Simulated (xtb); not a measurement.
Run report: S₃ (charge −1), energy and gradient calculation

System: S₃, charge −1, multiplicity 2.
Method: GFN2-xTB (xtb 6.7.1).

A bond length was changed on purpose from its optimised value.

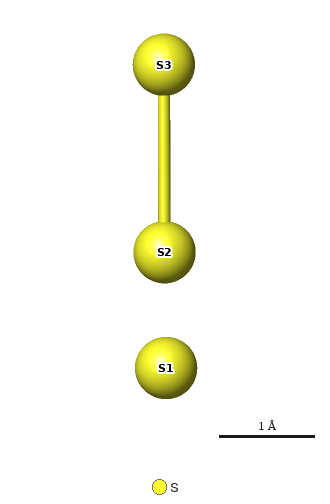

Fig. 1: The input geometry (ball-and-stick view, seen at an oblique angle; atoms are numbered from 1 in the order of the input). Bond lengths as drawn: S–S 1.98 Å.

## Input file (in.coord)
```
$coord angs
    -2.3287640     0.0638240     2.2657130  S
     0.3971100     0.5848900     0.0157600  S
     0.7201400    -0.8803100    -1.2814900  S
$end
```

## File detailed.inp
```
$chrg -1
$spin 1
$end
```

Run on 1 thread of Arm Neoverse V1, 24 GiB of memory available, shared host.

Launch command:
```bash
xtb in.coord --json --input detailed.inp --grad | tee xtb.out
```

## Log
```
* xtb version 6.7.1
   ID    Z sym.   atoms
    1   16 S      1-3

           -------------------------------------------------
          |                Calculation Setup                |
           -------------------------------------------------

          program call               : xtb in.coord --json --input detailed.inp --grad
          coordinate file            : in.coord
          omp threads                :                     1

molecular fragmentation (1/2 indicates fragments):
122
# atoms in fragment 1/2:     1     2
 fragment masses (1/2) :       32.06       64.13
CMA distance (Bohr)    :   7.742
constraining FC (au)   :  0.0500

           -------------------------------------------------
          |                 G F N 2 - x T B                 |
           -------------------------------------------------

      * Hamiltonian:
        H0-scaling (s, p, d)           1.850000    2.230000    2.230000
        zeta-weighting                 0.500000
      * Dispersion:
        s8                             2.700000
        a1                             0.520000
        a2                             5.000000
        s9                             5.000000
      * Repulsion:
        kExp                           1.500000    1.000000
        rExp                           1.000000
      * Coulomb:
        alpha                          2.000000
        third order                    shell-resolved
        anisotropic                    true
        a3                             3.000000
        a5                             4.000000
        cn-shift                       1.200000
        cn-exp                         4.000000
        max-rad                        5.000000

          ...................................................
          :                      SETUP                      :
          :.................................................:
          :  # basis functions                  30          :
          :  # atomic orbitals                  27          :
          :  # shells                            9          :
          :  # electrons                        19          :
          :  max. iterations                   250          :
          :  Hamiltonian                  GFN2-xTB          :
          :  restarted?                      false          :
          :  GBSA solvation                  false          :
          :  PC potential                    false          :
          :  electronic temp.          300.0000000     K    :
          :  accuracy                    1.0000000          :
          :  -> integral cutoff          0.2500000E+02      :
          :  -> integral neglect         0.1000000E-07      :
          :  -> SCF convergence          0.1000000E-05 Eh   :
          :  -> wf. convergence          0.1000000E-03 e    :
          :  Broyden damping             0.4000000          :
          :  net charge                         -1          :
          :  unpaired electrons                  1          :
          ...................................................

 iter      E             dE          RMSdq      gap      omega  full diag
   1     -9.7301985 -0.973020E+01  0.906E+00    0.10       0.0  T
   2     -7.9303024  0.179990E+01  0.287E+01    0.11       1.0  T
   3     -9.5794987 -0.164920E+01  0.142E+01    0.03       1.0  T
   4     -9.5855395 -0.604082E-02  0.137E+01    0.01       1.0  T
   5     -9.6039294 -0.183899E-01  0.138E+01    0.05       1.0  T
   6     -9.5129902  0.909393E-01  0.167E+01    0.06       1.0  T
   7     -9.5245425 -0.115524E-01  0.154E+01    0.02       1.0  T
   8     -9.5364981 -0.119556E-01  0.130E+01    0.00       1.0  T
   9     -9.5573094 -0.208113E-01  0.121E+01    0.01       1.0  T
  10     -9.6131316 -0.558222E-01  0.119E+01    0.00       1.0  T
  11     -9.8593289 -0.246197E+00  0.588E+00    0.06       1.0  T
  12     -9.9352222 -0.758933E-01  0.220E+00    0.06       1.0  T
  13     -9.9387575 -0.353530E-02  0.196E+00    0.06       1.0  T
  14     -9.7426107  0.196147E+00  0.843E+00    0.04       1.0  T
  15     -9.9344535 -0.191843E+00  0.326E+00    0.10       1.0  T
  16     -9.8106340  0.123820E+00  0.694E+00    0.06       1.0  T
  17     -9.6923306  0.118303E+00  0.936E+00    0.03       1.0  T
  18     -9.7856511 -0.933205E-01  0.740E+00    0.03       1.0  T
  19     -9.7718831  0.137680E-01  0.779E+00    0.02       1.0  T
  20     -9.9333742 -0.161491E+00  0.257E+00    0.05       1.0  T
  21     -9.9315828  0.179144E-02  0.264E+00    0.05       1.0  T
  22     -9.8895369  0.420459E-01  0.567E+00    0.03       1.0  T
  23     -9.9253527 -0.358157E-01  0.294E+00    0.05       1.0  T
  24     -9.8721897  0.531630E-01  0.553E+00    0.03       1.0  T
  25     -9.9056530 -0.334633E-01  0.365E+00    0.04       1.0  T
  26     -9.9196308 -0.139778E-01  0.284E+00    0.05       1.0  T
  27     -9.9404272 -0.207963E-01  0.385E-01    0.05       1.0  T
  28     -9.9392923  0.113489E-02  0.719E-01    0.05       1.0  T
  29     -9.9404954 -0.120316E-02  0.288E-01    0.05       1.0  T
  30     -9.9395970  0.898435E-03  0.658E-01    0.05       1.0  T
  31     -9.9403277 -0.730729E-03  0.287E-01    0.05       1.0  T
  32     -9.9404833 -0.155605E-03  0.126E-01    0.05       1.0  T
  33     -9.9404581  0.252218E-04  0.156E-01    0.05       1.0  T
  34     -9.9404727 -0.145908E-04  0.135E-01    0.05       1.0  T
  35     -9.9405158 -0.431597E-04  0.300E-02    0.05       1.9  T
  36     -9.9405161 -0.283243E-06  0.199E-02    0.05       2.9  T
  37     -9.9405162 -0.704623E-07  0.167E-02    0.05       3.5  T
  38     -9.9405162 -0.869429E-08  0.116E-02    0.05       5.0  T
  39     -9.9405157  0.506590E-06  0.146E-02    0.05       3.9  T
  40     -9.9405161 -0.415077E-06  0.715E-03    0.05       8.1  T
  41     -9.9405162 -0.134055E-06  0.126E-03    0.05      45.9  T
  42     -9.9405162 -0.420195E-09  0.110E-03    0.05      52.6  T
  43     -9.9405163 -0.191278E-08  0.658E-04    0.05      87.7  T
  44     -9.9405163 -0.114600E-08  0.341E-05    0.05    1694.8  T

   *** convergence criteria satisfied after 44 iterations ***

         #    Occupation            Energy/Eh            Energy/eV
      -------------------------------------------------------------
         1        2.0000           -0.5629094             -15.3175
       ...           ...                  ...                  ...
         4        2.0000           -0.3179861              -8.6528
         5        2.0000           -0.2777633              -7.5583
         6        2.0000           -0.2758905              -7.5074
         7        1.9992           -0.2088891              -5.6842
         8        1.6919           -0.2029693              -5.5231
         9        1.5784           -0.2025773              -5.5124
        10        1.2665           -0.2017577              -5.4901 (HOMO)
        11        0.4640           -0.1998724              -5.4388 (LUMO)
        12                         -0.0792780              -2.1573
        13                          0.1392490               3.7892
        14                          0.1393073               3.7907
        15                          0.1427772               3.8852
       ...                                ...                  ...
        27                          0.6850044              18.6399
      -------------------------------------------------------------
                  HL-Gap            0.0018853 Eh            0.0513 eV
             Fermi-level           -0.2011610 Eh           -5.4739 eV

 SCC (total)                   0 d,  0 h,  0 min,  0.008 sec
 SCC setup                      ...        0 min,  0.000 sec (  0.657%)
 Dispersion                     ...        0 min,  0.000 sec (  0.222%)
 classical contributions        ...        0 min,  0.000 sec (  0.048%)
 integral evaluation            ...        0 min,  0.001 sec (  6.510%)
 iterations                     ...        0 min,  0.007 sec ( 83.505%)
 molecular gradient             ...        0 min,  0.001 sec (  8.182%)
 printout                       ...        0 min,  0.000 sec (  0.716%)

         :::::::::::::::::::::::::::::::::::::::::::::::::::::
         ::                     SUMMARY                     ::
         :::::::::::::::::::::::::::::::::::::::::::::::::::::
         :: total energy              -9.931593736201 Eh    ::
         :: gradient norm              0.030980516079 Eh/a0 ::
         :: HOMO-LUMO gap              0.051301396431 eV    ::
         ::.................................................::
         :: SCC energy                -9.940516196683 Eh    ::
         :: -> isotropic ES            0.098846107941 Eh    ::
         :: -> anisotropic ES         -0.004381451120 Eh    ::
         :: -> anisotropic XC          0.001396341186 Eh    ::
         :: -> dispersion             -0.002294709320 Eh    ::
         :: repulsion energy           0.008922460482 Eh    ::
         :: add. restraining           0.000000000000 Eh    ::
         :: total charge              -0.999999999691 e     ::
         :::::::::::::::::::::::::::::::::::::::::::::::::::::

           -------------------------------------------------
          |                Property Printout                |
           -------------------------------------------------

    * Orbital Energies and Occupations

         #    Occupation            Energy/Eh            Energy/eV
      -------------------------------------------------------------
         1        2.0000           -0.5629094             -15.3175
         2        2.0000           -0.5493650             -14.9490
         3        2.0000           -0.5180558             -14.0970
         4        2.0000           -0.3179861              -8.6528
         5        2.0000           -0.2777633              -7.5583
         6        2.0000           -0.2758905              -7.5074
         7        1.9992           -0.2088891              -5.6842
         8        1.6919           -0.2029693              -5.5231
         9        1.5784           -0.2025773              -5.5124
        10        1.2665           -0.2017577              -5.4901 (HOMO)
        11        0.4640           -0.1998724              -5.4388 (LUMO)
        12                         -0.0792780              -2.1573
        13                          0.1392490               3.7892
        14                          0.1393073               3.7907
        15                          0.1427772               3.8852
        16                          0.1444637               3.9311
        17                          0.1539587               4.1894
        18                          0.1543007               4.1987
        19                          0.1768860               4.8133
        20                          0.1781837               4.8486
        21                          0.1785650               4.8590
       ...                                ...                  ...
        27                          0.6850044              18.6399
      -------------------------------------------------------------
                  HL-Gap            0.0018853 Eh            0.0513 eV
             Fermi-level           -0.2011610 Eh           -5.4739 eV

     #   Z          covCN         q      C6AA      α(0)
     1  16          0.000    -0.511   156.746    21.166
     2  16          0.979    -0.202   147.670    20.553
     3  16          0.979    -0.287   151.424    20.813

 Mol. C6AA /au·bohr⁶  :       1367.309329
 Mol. C8AA /au·bohr⁸  :      66986.124807
 Mol. α(0) /au        :         62.532248

Wiberg/Mayer (AO) data.
largest (>0.10) Wiberg bond orders for each atom

 ---------------------------------------------------------------------------
     #   Z sym  total        # sym  WBO       # sym  WBO       # sym  WBO
 ---------------------------------------------------------------------------
     1  16      0.631 --     2      0.350     3      0.281
     2  16      1.861 --     3      1.511     1      0.350
     3  16      1.792 --     2      1.511     1      0.281
 ---------------------------------------------------------------------------

Topologies differ in total number of bonds
Writing topology from bond orders to xtbtopo.mol

molecular dipole:
                 x           y           z       tot (Debye)
 q only:        1.709       0.192      -1.502
   full:        1.630       0.251      -1.386       5.475
molecular quadrupole (traceless):
                xx          xy          yy          xz          yz          zz
 q only:       -4.497       1.129       9.755      15.864      -2.138      -5.258
  q+dip:       -3.741       1.639       9.729      17.439      -4.024      -5.988
   full:       -3.949       1.653       9.866      17.088      -3.549      -5.918

           -------------------------------------------------
          | TOTAL ENERGY               -9.931593736201 Eh   |
          | GRADIENT NORM               0.030980516079 Eh/α |
          | HOMO-LUMO GAP               0.051301396431 eV   |
           -------------------------------------------------

------------------------------------------------------------------------
------------------------------------------------------------------------
 total:
 *  cpu-time:     0 d,  0 h,  0 min,  0.016 sec
 * ratio c/w:     0.997 speedup
 SCF:
 *  cpu-time:     0 d,  0 h,  0 min,  0.009 sec
 * ratio c/w:     0.996 speedup
```

## Standard error
```
normal termination of xtb
```

## Results in brief

| quantity | value |
| --- | --- |
| outcome | converged |
| electrons treated | 19 |
| total energy | −9.931594 hartree |
| dispersion energy | −0.002295 hartree |
| basis functions | 30 |
| largest force | 1.148 eV/Å |
| peak memory | 0.073 GiB |
